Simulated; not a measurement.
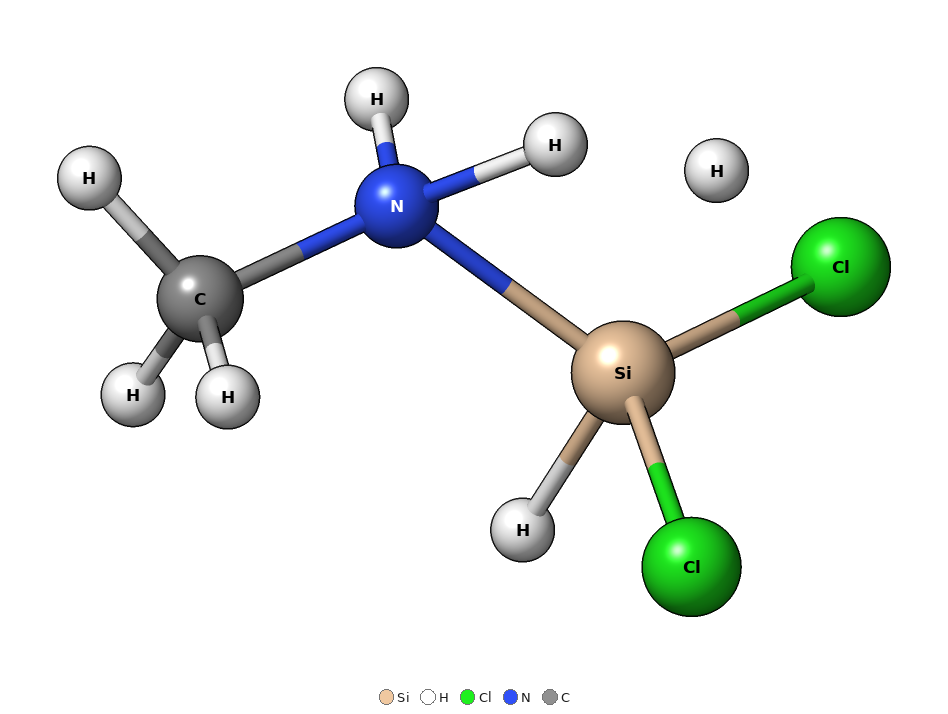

Sticks follow a distance rule. Harmonic vibrations computed with RKS PBE0-D4/def2-TZVP at a stationary point of the same level.

### Is this a minimum or a saddle point?

A first-order saddle point: one imaginary frequency, 1442i cm⁻¹.

### How many vibrational modes are there, and where do they lie?

30 modes: 1442i, 79, 83, 112, 152, 229, 371, 439, 583, 648, 673, 798, 841, 909, 935, 1050, 1083, 1151, 1344, 1448, 1489, 1498, 1526, 1725, 1840, 2186, 3053, 3129, 3155, 3520 cm⁻¹.

Timing: a run of the PBE0-D4/def2-TZVP vibrational analysis behind this (12 atoms in its input) took 1.9 min of wall time on 8 threads of Arm Neoverse V2. The host was shared, and the program was a development build.
